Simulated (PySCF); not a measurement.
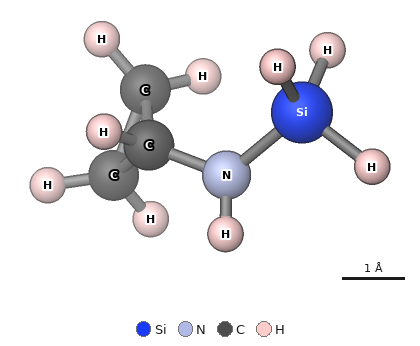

**Figure 1.** The input geometry (ball-and-stick view, seen at a tilt). Bond lengths as drawn: C–C 1.50 Å, C–H 1.09 to 1.10 Å, C–N 1.43 Å, H–N 1.01 Å, H–Si 1.49 to 1.50 Å and N–Si 1.74 Å.

## C₃H₉NSi: core-level calculation

The run: core-level calculation of C₃H₉NSi. Method and program: delta-SCF UKS B3LYP, pcX-2 on the ionised atom, pcseg-1 elsewhere, spin-free X2C (PySCF 2.14.0).

Figures and captions count atoms from 1; the log counts them from 0 in places.

Input:
```
{"job": {"kind": "xps", "xc": "B3LYP"}, "charge": 0, "multiplicity": 1}
Si     1.969199     0.789138     0.077345
N      0.818273    -0.400923     0.601805
C     -0.555715    -0.100511     0.840602
C     -1.602730    -1.053252     0.342600
C     -1.417247     0.273651    -0.331431
H      3.286228     0.091647    -0.022631
H      1.574208     1.334759    -1.256700
H      2.125736     1.964015     1.000320
H      1.169037    -1.172250     1.160441
H     -0.796771     0.416667     1.782374
H     -2.493545    -1.216659     0.954693
H     -1.239162    -1.935601    -0.190123
H     -0.940440     0.272807    -1.314824
H     -2.174129     1.049080    -0.189751
```

The first line tells a small driver script what to run in PySCF; the rest is the geometry in Å.

Run on 1 CPU thread, shared host.

Launched with:
```bash
OMP_NUM_THREADS=1 python <driver script> task.json out
```

What the program printed:
```
ground state, core basis on atom 0 (Si), 161 functions
  cycle   1  E = -464.60548626  |g| = 4.09e-01
  cycle   2  E = -464.57075605  |g| = 5.66e-01
  cycle   3  E = -464.64589567  |g| = 5.85e-02
  cycle   4  E = -464.64645042  |g| = 3.26e-02
  cycle   5  E = -464.64670637  |g| = 3.94e-03
  cycle   6  E = -464.64670941  |g| = 4.90e-04
  E(ground) = -464.64717041 Eh
hole in Si 1s of atom 0
  cycle   1  E = -395.75915313  |g| = 4.39e+00
  cycle   2  E = -396.03944711  |g| = 2.03e+00
  cycle   3  E = -396.62155337  |g| = 6.31e-01
  cycle   4  E = -396.79134218  |g| = 2.77e-01
[... 45 cycles left out ...]
  cycle   5  E = -464.57739737  |g| = 3.17e-04
  E(ground) = -464.57765027 Eh
hole in C 1s of atom 3
  cycle   1  E = -453.33565307  |g| = 1.52e+00
  cycle   2  E = -452.72838221  |g| = 1.82e+00
  cycle   3  E = -453.86175042  |g| = 2.93e-01
  cycle   4  E = -453.88935090  |g| = 1.34e-01
  cycle   5  E = -453.89676155  |g| = 3.62e-02
  cycle   6  E = -453.89730399  |g| = 7.19e-03
  cycle   7  E = -453.89733020  |g| = 2.50e-03
  cycle   8  E = -453.89733481  |g| = 8.78e-04
  cycle   9  E = -453.89733571  |g| = 3.73e-04
  E(ion) = -453.89748242 Eh   <S^2> = 0.7605   hole on atom = 1.000   binding energy = 290.622 eV
```

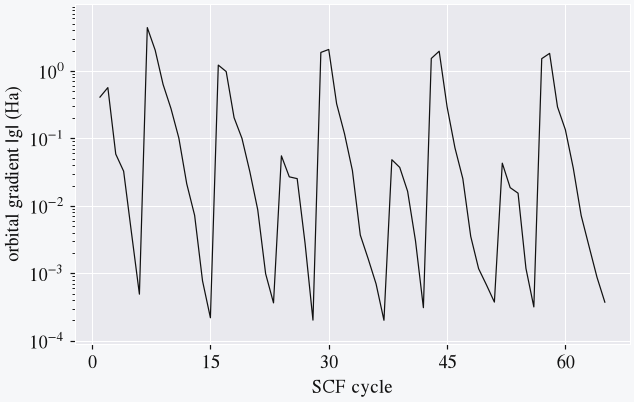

**Figure 2.** Convergence of the self-consistent field: orbital gradient |g| against the SCF cycle. All cycles printed in the log are drawn one after another.

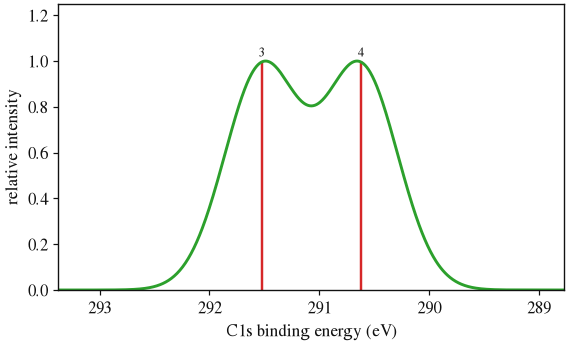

**Figure 3.** C1s binding energies by ΔSCF of the atoms computed, labelled by atom number, with a Gaussian envelope of 0.8 eV full width. They run from 290.62 eV (atom 4) to 291.52 eV (atom 3).

Key numbers:

- outcome: converged
- wall time: 27 s
- peak memory: 0.62 GiB

Hardware: one thread of Arm Neoverse V2. The machine was shared with other jobs.
